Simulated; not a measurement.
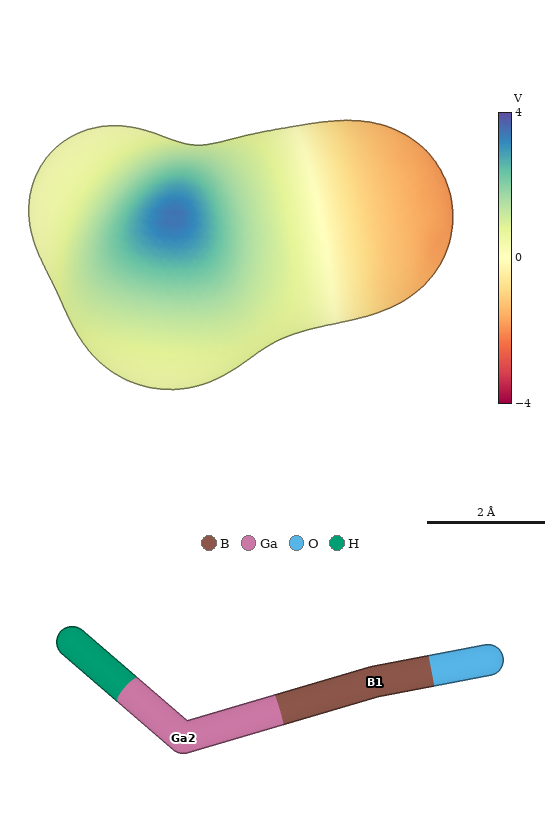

Figure 1: BGaHO (SMILES O=[B][GaH]) (doublet). The electrostatic potential painted on the density surface at 0.002 e/bohr³, seen at a tilt; the colour scale runs from red (negative) to blue (positive). The bare structure is drawn below in the same view.

Geometry: B3LYP/6-31G*.

These are results of isolated molecule in a Gaussian basis; Kohn-Sham density functional theory, functional PBE0, not measurements.

**Describe the electrostatic potential map.**

The most negative region (about −1.9 V, or −44 kcal/mol for a unit charge) lies over O3, the most positive (about +3.4 V, or +78 kcal/mol for a unit charge) over Ga2. O3 is a likely acceptor of a hydrogen bond.

Cost: the run behind this (4 atoms in its input) took 5.4 s (wall time) on one thread of Intel Xeon 6975P-C (Granite Rapids). The host was shared with other jobs. The program was a development build.
